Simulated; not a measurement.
**Single-point calculation, with input and output: ScCuO2 (part 1 of 2)**

System: ScCuO2 (R-3m, 4 atoms in the cell).
Method: DFT, HSE06, plane waves, PAW, no spin polarisation (unnamed code).

The structure was built on a prototype by a generator; it need not be a known phase. The geometry comes from this level: r2SCAN. Figures and captions count atoms from 1; the log counts them from 0 in places.

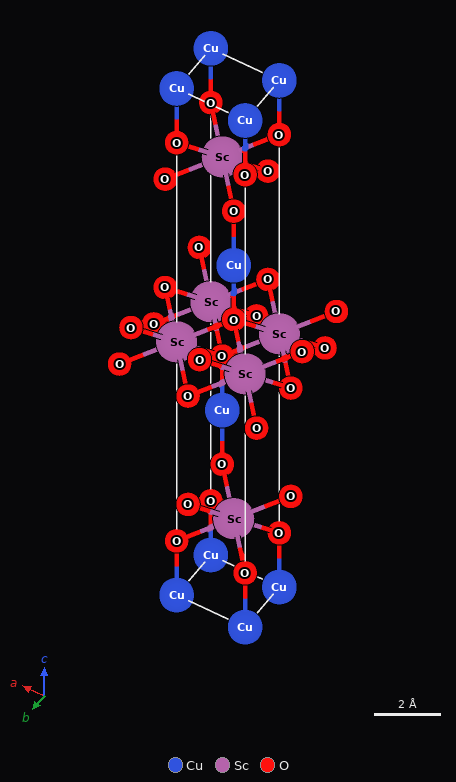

Figure 1. The structure as given in the input (ball-and-stick view of the cell 3 times as large as that of the calculation, set on its symmetry axes, seen at an oblique angle; bonded neighbours outside the cell are drawn too). Near neighbours in the crystal (not all of them lie inside the picture): Cu has 2 O at 1.82 Å; Sc has 6 O at 2.12 Å; O has 1 Cu at 1.82 Å and 3 Sc at 2.12 Å.

### Input
```yaml
crystal:
  lattice:
    - [1.6079294805, 0.9283385184, 5.6768701751]
    - [-1.6079294805, 0.9283385184, 5.6768701751]
    - [0.0, -1.8566770368, 5.6768701751]
  atoms:
    - { symbol: Cu, position: [0.0, 0.0, 0.0] }
    - { symbol: Sc, position: [0.5, 0.5, 0.5] }
    - { symbol: O, position: [0.1069597852, 0.1069597852, 0.1069597852] }
    - { symbol: O, position: [0.8930402148, 0.8930402148, 0.8930402148] }
kpoints:
  mp_grid: { grid: [6, 6, 6] }
  band_path:
    path:
      - [0.0, 0.0, 0.0]
      - [0.5, 0.5, 0.5]
      - [0.8155052951, 0.1844947049, 0.5]
      - [0.5, -0.1844947049, 0.1844947049]
      - [0.5, 0.0, 0.0]
      - [0.3422473525, -0.3422473525, 0.0]
      - [0.6577526475, 0.0, 0.3422473525]
      - [0.5, 0.0, 0.5]
      - [0.0, 0.0, 0.5]
    npoints: 1
hamiltonian:
  xc: hse06
scf:
  occupations: { method: fixed }
  n_extra_bands: 5
output:
  forces: true
  stress: true
  eigenvalues: true
  write_density: true
  write_potential: true
  elf: true
  volumetric_format: npy
```

Launched with:
```bash
dft run input.yaml --threads 4 --pin off --max-ram 5529MiB --backend cpu --events-out ev --progress --plain --runs-dir out
```

### Output
```
Warning: output.stress: scf.convergence.dr2_threshold = 1e-7 eV (the SCF's general default) is looser than the 4e-10 eV advised for a printed stress (1e-10 eV for each atom of the cell: 4). What an SCF threshold leaves in a stress goes as its square root, and in the free energy as the threshold itself, and one threshold admits the most on a small cell: of the crystals measured, under no hybrid functional and no lock of the moments, on runs that ended without the residual-converged pass, on stresses that held no estimate of that error, the worst erred by over 100 MPa in a component at 1e-7 eV an atom and by under 5 at 1e-10. Set scf.convergence.dr2_threshold to 4e-10 eV or tighter. The threshold is an SCF's pass mark: one that does not reach it within its budget of iterations ends unconverged, or closes short of it on a stop that the run arms, and scf.convergence.dr2_threshold's page says what that costs each kind of run
Warning: output.stress: scf.exx.energy_threshold = 1e-6 eV is looser than the 4e-8 eV advised for a stress under a hybrid functional (1e-8 eV for each atom of the cell: 4). Every SCF of the exchange loop can meet its threshold on dr2 while the loop round them stops early: no threshold on dr2 bounds what that leaves in the stress. Set scf.exx.energy_threshold to 4e-8 eV or tighter. The threshold is the loop's pass mark: a loop that does not reach it within its budget of cycles ends unconverged, and scf.exx.energy_threshold's page has the law
basis.fft_grid_basis auto: the FFT boxes are laid along the combinations [[1, -1, 0], [0, 1, 0], [0, -1, 1]] of the cell's own vectors, 3.216, 5.973 and 3.216 Å long. The dense box has 24×40×24 points. Along the cell's own vectors, as sized, it would have 40×40×40, 2.78 times as many. Of the 12 symmetry operations that the crystal satisfies within crystal.symmetry.tolerance (time reversal apart; of a slab, those that keep its plane) the dense box along the cell's own vectors carries 12, and the one as laid loses 8 of those. basis.fft_grid_basis: typed keeps the cell's own vectors: state it where this run's energies or levels are differenced outside the engine with another run's, or held beside a run that keeps those vectors. Those combinations have planes normal to reciprocal vector 3, as the cell's own vectors have. Each planar average written beside output.write_density, output.write_potential has a row for each plane of the box: 24. The volumetric files lie along those combinations, not along the cell's own vectors: a cube or XSF file states them, and fields.json those of NumPy files.
scf.n_extra_bands = 5 over 21 filled bands (N_el = 42.0): the run solves 26 bands
Engine: dft, aarch64-unknown-linux-gnu
Pseudopotentials: kind: paw
Pseudopotential: Cu, paw, valence charge 19, recommended cutoff 420 eV (normal), Cu.paw
Pseudopotential: Sc, paw, valence charge 11, recommended cutoff 420 eV (normal), Sc.paw
Pseudopotential: O, paw, valence charge 6, recommended cutoff 420 eV (normal), O.paw
Functional definition: HSE06
  parameter a = 0.25
  parameter omega = 0.11/bohr
  exchange = pbe_x - a*pbe_x_sr(omega) + a*exact_x_sr(omega)
  correlation = pbe_c
davidson cushion auto → on  (no smearing: the cushion is to keep the highest requested band from converging to the state above it; pin scf.eigensolver.cushion to override)
Crystal: 4 atoms, lattice volume = 50.843 Å³
Basis set: ecut = 420 eV, 1003 PW (Γ), FFT grids on a1−a2, a2, −a2+a3, exchange–correlation on 48×80×48 points (8 copies of the dense FFT grid, shifted against one another)
Bands: 26, of which v1, the nominal top of the filled ones, is band 21 counted from 1 (20 counted from 0)
Symmetry: 12 space group operations
Space group: R-3m (ITA 166), of the structure as read, at distance tolerance 3.7e-5 Å
k-points: 32 of 216
Non-local potential: Cu, projectors of the file, l = 0: 3, l = 1: 2, l = 2: 3, l = 3: 1
Non-local potential: Sc, projectors of the file, l = 0: 3, l = 1: 2, l = 2: 3, l = 3: 1
Non-local potential: O, projectors of the file, l = 0: 2, l = 1: 2, l = 2: 1
PAW form: soft (Blöchl's): semilocal exchange-correlation on the pseudo side does not see the compensation charge
PAW frozen core: Cu, regenerated for the run's functional, and the local potential with it (the file was generated under x = pbe(κ = 0.804, μ = 0.2195149727645171), c = pbe(β = 0.06672455060314922))
PAW frozen core: Sc, regenerated for the run's functional, and the local potential with it (the file was generated under x = pbe(κ = 0.804, μ = 0.2195149727645171), c = pbe(β = 0.06672455060314922))
PAW frozen core: O, regenerated for the run's functional, and the local potential with it (the file was generated under x = pbe(κ = 0.804, μ = 0.2195149727645171), c = pbe(β = 0.06672455060314922))
PAW one-centre angular grid: Cu, 590 points (default); XC on 64 Gauss nodes
PAW one-centre angular grid: Sc, 590 points (default); XC on 64 Gauss nodes
PAW one-centre angular grid: O, 110 points (default); XC on 96 Gauss nodes
Initial density: superposition of atomic densities (neutral atoms: chi_scale 0, normalization atom), corrected by the library's trained network
Initial wavefunctions: pseudopotential atomic-orbital guess
Functional: x = pbe(κ = 0.804, μ = 0.2195149727645171), c = pbe(β = 0.06672455060314922), warm-up for x = pbe(κ = 0.804, μ = 0.2195149727645171) + 0.25 (exact − pbe) at short range (hse, ω = 0.20786987370883472 Å⁻¹), c = pbe(β = 0.06672455060314922); HSE06 as pw.x's `hse` composes it (authors' and Libxc's form: `xc: wpbeh`)
SCF iter   1: F=—  HF=-9900.373802 eV  |F-HF|=—  |Δ(HF+E_count)|=         —  Δρ=1.34e-3  dr2=3.83e-4  ethr=1.77e-3  ⟨swp⟩=2.0  Hψ=5450  notcnv=0
preconditioner: auto → none  [insulator: Δε(μ)=2.218 eV  Ē_g=13.443 eV  n_scr=16 (ndim 8)  ℏωp=29.5 eV  f_vac=0.016]
SCF iter   2: F=—  HF=-9900.374501 eV  |F-HF|=—  |Δ(HF+E_count)|=   6.99e-4  Δρ=1.32e-3  dr2=5.57e-4  ethr=9.11e-7  ⟨swp⟩=4.3  Hψ=2989  notcnv=0  defer=2
SCF iter   3: F=-9900.374469 eV  HF=-9900.374474 eV  |F-HF|=5.00e-6  |Δ(HF+E_count)|=   2.71e-5  Δρ=6.60e-4  dr2=1.18e-4  ethr=9.11e-7  ⟨swp⟩=4.0  Hψ=2220  notcnv=0
SCF 1 stopped early in 3 iterations: F = -9900.374469 eV  dr2 = 1.18e-4
  greatest PAW one-centre occupation: 1.000 electrons in one spin orbital (limit 2), on the Cu atom at site 0 (counted from 0), in its partial waves of l = 0
Initial density: handed on by an earlier stage of this run
Initial wavefunctions: those handed on with the density
Functional: x = pbe(κ = 0.804, μ = 0.2195149727645171) + 0.25 (exact − pbe) at short range (hse, ω = 0.20786987370883472 Å⁻¹), c = pbe(β = 0.06672455060314922); HSE06 as pw.x's `hse` composes it (authors' and Libxc's form: `xc: wpbeh`)
Exchange kernel: α = 0.2500, screened, ω = 0.2079 Å⁻¹, Wigner–Seitz truncation, v(0) = 1044.7287 eV·Å³, q-mesh 6×6×6, nearest image of the exchange supercell L = 19.30 Å, pair-density grid 20×40×20, without the augmentation charges, whose exchange is taken in its separable form by FFT convolution over the k-point mesh (the finest that the files' search goes to), smooth part of the exact exchange by density-matrix convolution
Frozen-core exchange: fock
SCF iter   1: F=—  HF=-9899.742863 eV  |F-HF|=—  |Δ(HF+E_count)|=         —  Δρ=3.78e-2  dr2=6.31e-1  ethr=2.81e-6  ⟨swp⟩=7.2  Hψ=4366  notcnv=0
preconditioner: auto → none  [insulator: Δε(μ)=4.316 eV  Ē_g=16.512 eV  n_scr=16 (ndim 8)  ℏωp=29.5 eV  f_vac=0.016]
SCF iter   2: F=—  HF=-9899.751688 eV  |F-HF|=—  |Δ(HF+E_count)|=   8.82e-3  Δρ=4.04e-2  dr2=6.00e-1  ethr=2.81e-6  ⟨swp⟩=5.0  Hψ=3861  notcnv=0
SCF iter   3: F=—  HF=-9899.603893 eV  |F-HF|=—  |Δ(HF+E_count)|=   1.48e-1  Δρ=8.64e-3  dr2=2.85e-2  ethr=2.81e-6  ⟨swp⟩=5.0  Hψ=3566  notcnv=0
SCF iter   4: F=—  HF=-9899.631447 eV  |F-HF|=—  |Δ(HF+E_count)|=   2.76e-2  Δρ=6.21e-3  dr2=1.72e-2  ethr=2.81e-6  ⟨swp⟩=3.9  Hψ=2740  notcnv=0
SCF iter   5: F=—  HF=-9899.627642 eV  |F-HF|=—  |Δ(HF+E_count)|=   3.80e-3  Δρ=7.52e-4  dr2=3.76e-4  ethr=2.81e-6  ⟨swp⟩=4.0  Hψ=2915  notcnv=0
SCF iter   6: F=—  HF=-9899.628562 eV  |F-HF|=—  |Δ(HF+E_count)|=   9.20e-4  Δρ=1.03e-3  dr2=3.94e-4  ethr=5.77e-7  ⟨swp⟩=3.8  Hψ=2418  notcnv=0
iter 7 solved again at ethr=4.59e-8 eV; its pass at ethr=5.77e-7 eV (dr2=1.93e-5 eV) is discarded
SCF iter   7: F=—  HF=-9899.628462 eV  |F-HF|=—  |Δ(HF+E_count)|=   1.00e-4  Δρ=2.37e-4  dr2=2.53e-5  ethr=4.59e-8  ⟨swp⟩=2.2  Hψ=4102  notcnv=0
SCF iter   8: F=-9899.628456 eV  HF=-9899.628457 eV  |F-HF|=3.08e-7  |Δ(HF+E_count)|=   5.17e-6  Δρ=6.28e-5  dr2=6.86e-6  ethr=4.59e-8  ⟨swp⟩=3.2  Hψ=2029  notcnv=0
SCF 2 stopped early in 8 iterations: F = -9899.628456 eV  dr2 = 6.86e-6
  Residual-converged pass: ⟨swp⟩=4.0  Hψ=2543  notcnv=0  max |occ|·‖R‖ = 6.6e-6 eV (tolerance 6.7e-6 eV)  dr2=6.89e-6  dr2_onsite=2.60e-7  max |Δocc| = 0.0e0
hybrid outer 1: dexx = +3.431e-2 eV, tail = 1.22e-4 eV
Exchange kernel: α = 0.2500, screened, ω = 0.2079 Å⁻¹, Wigner–Seitz truncation, v(0) = 1044.7287 eV·Å³, q-mesh 6×6×6, nearest image of the exchange supercell L = 19.30 Å, pair-density grid 20×40×20, without the augmentation charges, whose exchange is taken in its separable form by FFT convolution over the k-point mesh (the finest that the files' search goes to), smooth part of the exact exchange by density-matrix convolution
Frozen-core exchange: fock
SCF iter   1: F=—  HF=-9899.628187 eV  |F-HF|=—  |Δ(HF+E_count)|=         —  Δρ=2.58e-4  dr2=2.08e-5  ethr=1.46e-6  ⟨swp⟩=3.0  Hψ=1977  notcnv=0
preconditioner: auto → none  [insulator: Δε(μ)=3.594 eV  Ē_g=11.623 eV  n_scr=16 (ndim 8)  ℏωp=26.6 eV  f_vac=0.023]
SCF iter   2: F=—  HF=-9899.628185 eV  |F-HF|=—  |Δ(HF+E_count)|=   2.01e-6  Δρ=4.59e-5  dr2=9.74e-7  ethr=4.33e-8  ⟨swp⟩=3.8  Hψ=2386  notcnv=0
SCF iter   3: F=—  HF=-9899.628187 eV  |F-HF|=—  |Δ(HF+E_count)|=   2.32e-6  Δρ=4.57e-5  dr2=5.80e-7  ethr=1.33e-9  ⟨swp⟩=4.0  Hψ=2626  notcnv=0  defer=1
SCF iter   4: F=—  HF=-9899.628187 eV  |F-HF|=—  |Δ(HF+E_count)|=   1.00e-7  Δρ=8.33e-6  dr2=2.98e-8  ethr=1.25e-9  ⟨swp⟩=3.0  Hψ=1956  notcnv=0
SCF iter   5: F=—  HF=-9899.628187 eV  |F-HF|=—  |Δ(HF+E_count)|=   1.10e-7  Δρ=6.60e-6  dr2=1.65e-8  ethr=2.99e-11  ⟨swp⟩=4.5  Hψ=2708  notcnv=0  defer=2
SCF iter   6: F=—  HF=-9899.628187 eV  |F-HF|=—  |Δ(HF+E_count)|=   5.42e-9  Δρ=1.02e-6  dr2=1.11e-9  ethr=2.99e-11  ⟨swp⟩=3.0  Hψ=2156  notcnv=0
SCF iter   7: F=-9899.628187 eV  HF=-9899.628187 eV  |F-HF|=2.27e-10  |Δ(HF+E_count)|=   6.74e-9  Δρ=1.12e-6  dr2=5.50e-10  ethr=2.20e-12 (applied; sched 1.00e-12)  ⟨swp⟩=4.9  Hψ=2784  notcnv=0
SCF 3 converged in 7 iterations: F = -9899.628187 eV  dr2 = 5.50e-10
  Residual-converged pass: ⟨swp⟩=2.1  Hψ=1677  notcnv=0  max |occ|·‖R‖ = 5.9e-7 eV (tolerance 6.3e-7 eV)  dr2=5.51e-10  dr2_onsite=2.88e-10  max |Δocc| = 0.0e0
  greatest PAW one-centre occupation: 1.000 electrons in one spin orbital (limit 2), on the Cu atom at site 0 (counted from 0), in its partial waves of l = 1
hybrid outer 2: dexx = +3.120e-6 eV, tail = 7.18e-8 eV, Δε = 7.74e-3 eV (about 2.30e-4 eV left of the loop's levels), ΔF = 2.60e-3 eV/Å (tail 1.07e-3)
Exchange kernel: α = 0.2500, screened, ω = 0.2079 Å⁻¹, Wigner–Seitz truncation, v(0) = 1044.7287 eV·Å³, q-mesh 6×6×6, nearest image of the exchange supercell L = 19.30 Å, pair-density grid 20×40×20, without the augmentation charges, whose exchange is taken in its separable form by FFT convolution over the k-point mesh (the finest that the files' search goes to), smooth part of the exact exchange by density-matrix convolution
Frozen-core exchange: fock
SCF iter   1: F=—  HF=-9899.628187 eV  |F-HF|=—  |Δ(HF+E_count)|=         —  Δρ=3.42e-6  dr2=3.55e-9  ethr=8.55e-10  ⟨swp⟩=3.9  Hψ=2015  notcnv=0
preconditioner: auto → none  [insulator: Δε(μ)=3.597 eV  Ē_g=11.624 eV  n_scr=16 (ndim 8)  ℏωp=26.6 eV  f_vac=0.023]
SCF iter   2: F=-9899.628187 eV  HF=-9899.628187 eV  |F-HF|=3.35e-10  |Δ(HF+E_count)|=  6.44e-10  Δρ=1.20e-6  dr2=1.09e-9  ethr=6.71e-12  ⟨swp⟩=3.5  Hψ=2501  notcnv=0
SCF 4 converged in 2 iterations: F = -9899.628187 eV  dr2 = 1.09e-9
  Residual-converged pass: ⟨swp⟩=2.1  Hψ=1698  notcnv=0  max |occ|·‖R‖ = 1.3e-6 eV (tolerance 1.3e-6 eV)  dr2=1.09e-9  dr2_onsite=1.41e-10  max |Δocc| = 0.0e0
```

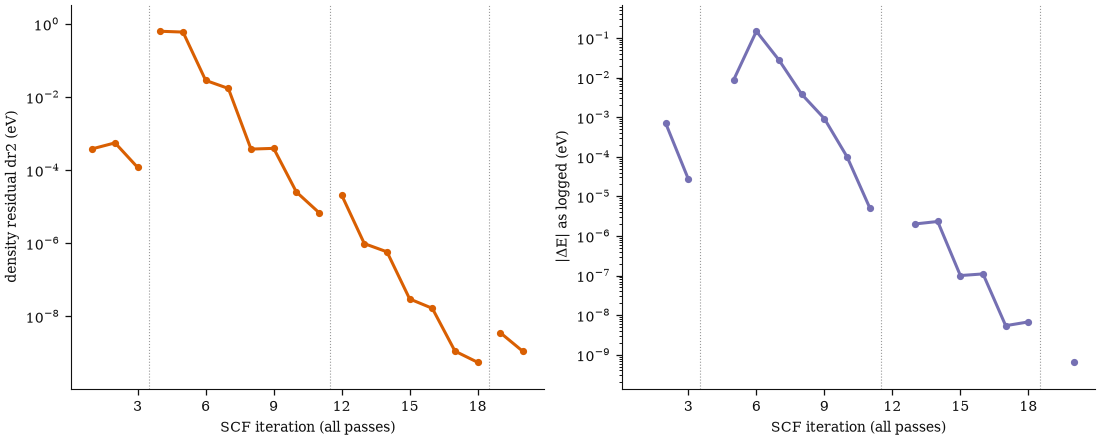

Figure 2. Convergence of the self-consistent field: density residual dr2 and size of the energy change against the SCF iteration. The run starts with a semilocal functional; after that each stretch between dotted lines is one SCF of the hybrid functional between two exact rebuilds of the exchange operator by the outer loop. Early passes are stopped at a loose threshold. The passes take 3, 8, 7 and 2 iterations.

```
hybrid outer 3: dexx = +2.439e-9 eV, tail = 2.49e-9 eV, Δε = 1.39e-4 eV (about 3.38e-5 eV left of the loop's levels), ΔF = 3.50e-4 eV/Å (tail 3.44e-4)
the search or the solves at the SCF's close seem to have found levels that the self-consistency loop had missed (the run counts 2). By its estimate they hold under 1e-12 electrons; where the run keeps them, the occupations were computed again with them
NSCF: frozen V_eff on 9 k-points
hybrid SCF converged: 3 outer / 17 inner (+3 warm-up), last move |dexx| = 2.44e-9 eV, tail = 2.49e-9 eV
Stability not checked: this state was not tested for a lower state beside it, because the functional holds exact exchange (a hybrid, or Hartree-Fock), whose exchange loop this test does not read (fock_operator; see scf.lower_state_search)
Free energy (F): -9899.628187 eV
Frozen-core exchange: fock
Harris-Foulkes:  -9899.628187 eV  (|F-HF|=3.35e-10)
Internal energy: -9899.628187 eV  (E = F + TS)
E sigma→0 (E₀):  -9899.628187 eV
Fermi energy:    8.716530 eV
--- Per-component energies (eV) ---
  E_band       = -732.421075
  E_kinetic    = 917.223388
  E_local      = -6617.009194  (includes V_loc(G=0)·N_el)
  E_nonlocal   = 574.416576
  E_hartree    = 2802.466357
  E_xc         = -274.648273
  E_vxc        = -345.273304  (∫ρ·V_xc dr)
  E_exx        = -182.196665  (= α·E_x^exact, valence–valence)
  E_paw        = -2829.036921  (= ΣΔE_a)
  E_vpaw       = -502.321286  (= ΣTr[D̂ρ^β])
  E_aug_tail   = 0.005130  (compensation charges beyond the density's cutoff)
  E_ewald      = -4290.407411
  E_core_change = -0.441175  (= ΣΔE_core)
  E_smearing   = -0.000000  (= −TS)
  E_closure    = -0.000000  (closes the sum)
  Σ components = -9899.628187   (vs F -9899.628187, Δ=1.82e-12)
```

The HSE06 single point behind this (4 atoms in its input) took 1.9 min of wall time on 4 threads of Arm Neoverse V1, with a peak memory of 2.5 GiB. The host was shared with other jobs. The unnamed code was a development build.
